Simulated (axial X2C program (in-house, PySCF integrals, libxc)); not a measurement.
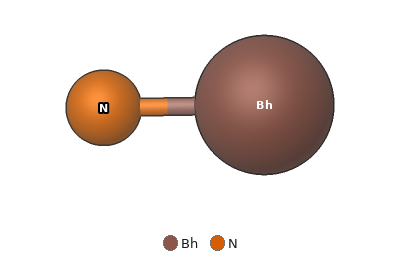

Fig. 1: The molecule at the reference distance of 1.696 Å.

Relativistic diatomic calculation, with input and output: BhN⁺

System: BhN⁺, single determinant with Ω = 3/2.
Method: PBE0, two-component X2C with atomic mean-field Coulomb and Gaunt terms, Bh dyall-cv3z, N dyall-av3z (cores contracted) (axial X2C program (in-house, PySCF integrals, libxc)).

### Input file
```
{"zs": [107, 7], "q": 1, "bas": ["dyall-cv3z", "dyall-av3z"], "levels": ["PBE0", "HF", "M06"], "cc": true, "r0": 1.88, "thr": -1.0, "nmax": 90, "npts": 10, "nst": 2, "ntry": 6}
```

The line is the task of a batch: nuclear charges, charge, bases, the levels to run, a first guess of the distance and further settings. This report covers PBE0 with spin-orbit coupling. The log is that of the reference distance 1.696 Å, started from orbitals converged before.

The run was one of a batch that the task file lists, launched with:
```bash
python <driver script> task.json out
```

### Log
```
two-component X2C + atomic mean field  PBE0
basis functions 278  fitting functions 1231  grid points 5074
iter        total energy     max residual
   1     -41765.756520551     2.64e-05
   2     -41765.756520522     6.42e-05
   3     -41765.756520574     1.38e-05
   4     -41765.756520578     6.12e-06
   5     -41765.756520583     5.05e-06
   6     -41765.756520584     1.46e-06
converged
one-electron -56675.19611184  Coulomb 15390.74867221  exact exchange -162.22247441  xc functional -500.03188759  nuclear repulsion 233.69913383  atomic mean-field constant -52.75385278
```

### The points of the curve

| R (Å) | E (hartree) | dipole (D; origin at the first atom, positive when the second is positive) | highest filled (eV) | lowest empty (eV) |
| --- | --- | --- | --- | --- |
| 1.594 | −41765.743844 | −2.57 | −14.14 | −11.13 |
| 1.645 | −41765.754079 | −2.61 | −14.16 | −11.12 |
| 1.696 | −41765.756521 | −2.61 | −14.18 | −11.10 |
| 1.755 | −41765.752244 | −2.57 | −14.19 | −11.05 |
| 1.815 | −41765.742944 | −2.46 | −14.18 | −10.98 |

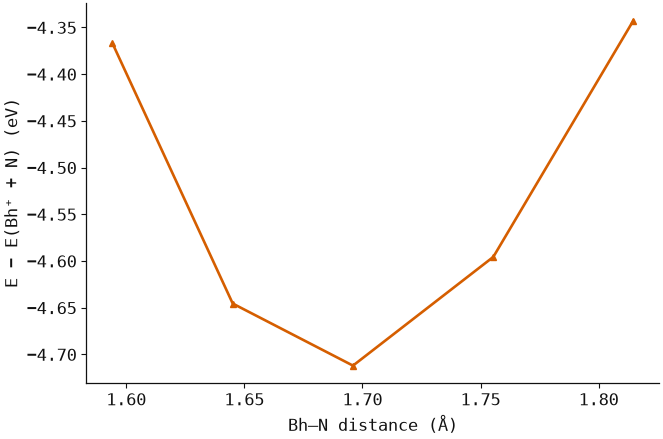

Fig. 2: Energy at 5 bond lengths, for one set of occupations held fixed; the line joins the points. A polynomial of degree 3 through 5 points gives rₑ = 1.689 Å, ωₑ = 1123 cm⁻¹ and Bₑ = 0.4437 cm⁻¹. The minimum lies 4.71 eV below Bh⁺ + N, each computed as one determinant at the same level.

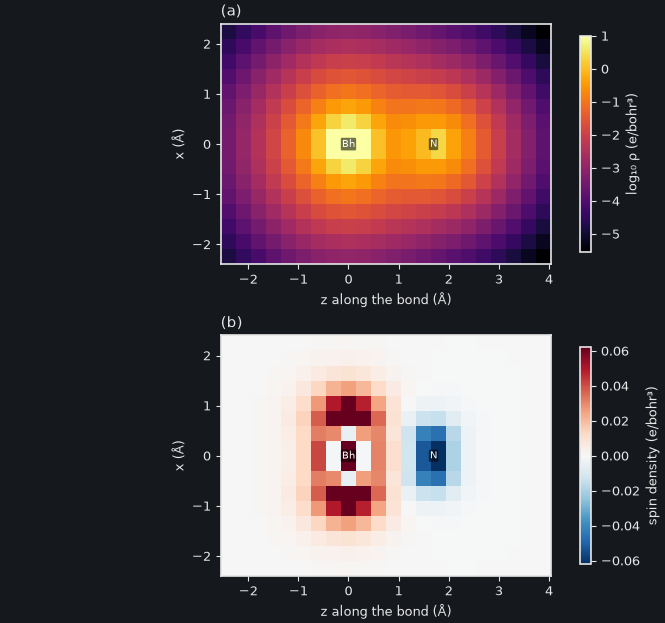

Fig. 3: (a) electron density on a logarithmic scale; (b) spin density, in a plane that holds the axis, at 1.70 Å, on points 0.3 Å apart (one half computed, the other mirrored); the structure near the nuclei is finer than these points.

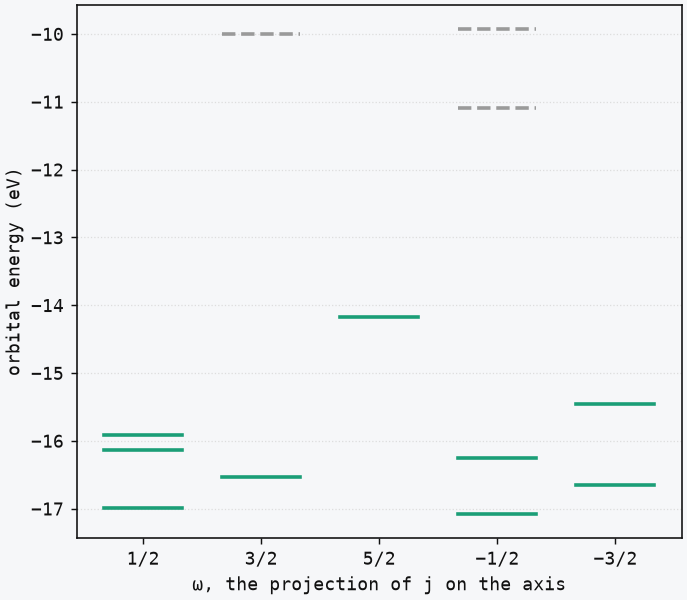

Fig. 4: Orbital energies near the frontier at 1.70 Å, filled (solid) and empty (dashed). The highest filled spinor (5/2; 96 % Bh d) lies at −14.18 eV, the lowest empty one (−1/2; 52 % Bh s, 21 % Bh d) at −11.10 eV.

### Summary

- outcome: converged
- bond length rₑ: 1.689 Å
- ωₑ: 1123 cm⁻¹
- energy at the minimum: −41765.75654 hartree
- depth below the fragments: 4.71 eV
- hardware: 1 thread of Intel Xeon (Granite Rapids), 128 GiB of memory available, shared host
- wall time: 8 s

### Remarks

Caveats: 5 of the 10 points asked for were kept.
